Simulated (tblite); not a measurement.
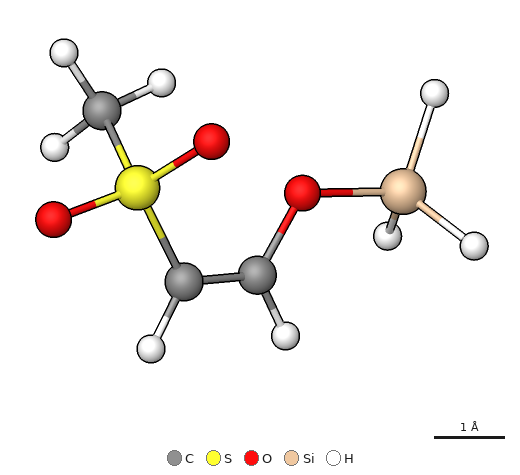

Starting structure of C$_{3}$H$_{8}$O$_{3}$SSi. Style: ball-and-stick. Shown at a tilt.

Computed with GFN2-xTB geometry optimisation, gas phase in tblite.

```xyz
16

C    -2.0751    0.6659    0.3425
S    -1.6569   -1.0465    0.2567
O    -1.1012   -1.4418    1.5586
O    -2.8129   -1.7369   -0.2747
C    -0.4165   -1.1255   -0.9341
C     0.7480   -0.4849   -0.8184
O     1.0799    0.3210    0.2398
Si    2.6331    0.9094    0.4407
H    -2.9467    0.7627    1.0012
H    -2.3472    1.0163   -0.6538
H    -1.2590    1.2442    0.7538
H    -0.6247   -1.7536   -1.7968
H     1.5094   -0.5793   -1.5725
H     2.9947    1.7022   -0.7646
H     3.5789   -0.2158    0.5591
H     2.6887    1.7716    1.6511
```

**What does the optimiser find from here?**

The largest move after the best rigid fit is that of H15, 1.73 Å. Largest moves by element: H 1.73 Å, O 0.91 Å, C 0.62 Å, Si 0.49 Å, S 0.45 Å. Near-neighbour distances that change, for instance: S2–C5 1.721 → 1.788 Å, C1–S2 1.765 → 1.812 Å, C6–O7 1.371 → 1.327 Å, S2–O3 1.470 → 1.439 Å. Bond angles that change, for instance: O7–Si8–H16 109.7° → 96.9°, C6–O7–Si8 121.6° → 133.8°, H15–Si8–H16 110.7° → 116.9°. Among other motions, groups turn about C6–O7 by about 70°. The energy falls by 0.366 eV in 176 geometry steps.

Step by step:

| step | E − E(0), eV |
| --- | --- |
| 0 | 0.0000 |
| 1 | -0.1096 |
| 2 | -0.1376 |
| 3 | -0.1616 |
| 4 | -0.1781 |
| 5 | -0.1898 |
| 6 | -0.2009 |
| 7 | -0.2121 |
| 8 | -0.2207 |
| 9 | -0.2260 |
| 10 | -0.2296 |
| 19 | -0.2562 |
| 27 | -0.2770 |
| 36 | -0.2879 |
| 45 | -0.2974 |
| 54 | -0.3006 |
| 62 | -0.3029 |
| 71 | -0.3039 |
| 80 | -0.3051 |
| 89 | -0.3082 |
| 97 | -0.3128 |
| 106 | -0.3207 |
| 115 | -0.3335 |
| 124 | -0.3438 |
| 132 | -0.3545 |
| 141 | -0.3607 |
| 150 | -0.3630 |
| 159 | -0.3640 |
| 167 | -0.3654 |
| 176 | -0.3663 |

Final geometry:

```xyz
16

C    -1.9317    0.6852    0.4477
S    -1.2189   -0.9776    0.3445
O    -0.2572   -1.1355    1.4037
O    -2.2940   -1.9291    0.2832
C    -0.3625   -1.0137   -1.2242
C     0.6919   -0.2294   -1.3824
O     1.0663    0.6570   -0.4679
Si    2.2542    0.6878    0.6671
H    -2.4398    0.7631    1.4008
H    -2.6327    0.7957   -0.3692
H    -1.1246    1.4021    0.3833
H    -0.7177   -1.7124   -1.9544
H     1.2908   -0.2378   -2.2928
H     3.5386    0.7015   -0.0468
H     2.1987   -0.4432    1.5725
H     1.9311    1.9953    1.2237
```

After the run, drawn alike:

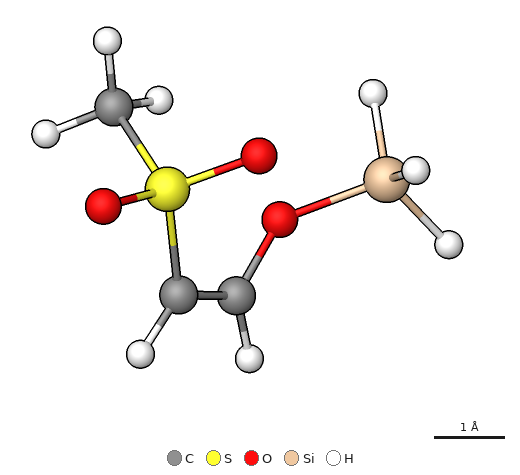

Timing: the GFN2-xTB geometry optimisation behind this (16 atoms in its input) took 1.1 s of wall time on one thread of Arm Neoverse V2, with a peak memory of 0.18 GiB. The host was shared with other jobs, which can slow a run.
